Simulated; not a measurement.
# Layer-resolved density of states of Ir(533)

The density of states of Ir(533), projected onto the atoms of each layer (LDA, 22 × 8 k-points in the plane). Symbols along the top name the layers, the dashed line is the Fermi level. The brightest or darkest 1 % of values share one colour.

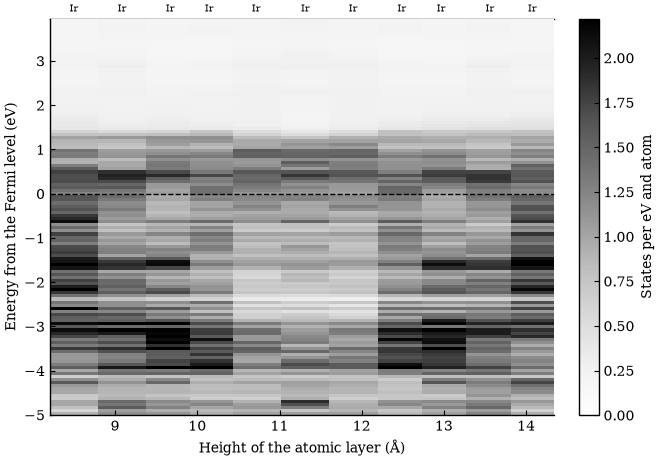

Within 1 eV of the Fermi level the lowest layer holds 1.51 states per eV and atom, the topmost 1.42 and the middle one 1.20. Near the lower face the layers keep the bulk's spacing, near the upper one they are relaxed. Spin–orbit coupling is left out.

Unless a measurement is named, the values are calculated.

Cost of the run (SCF and DOS, LDA, Ir, 11 atoms, k-mesh 22×8×1, cutoff 420 eV): 12 min of wall time on 4 threads of Arm Neoverse N1, shared host.
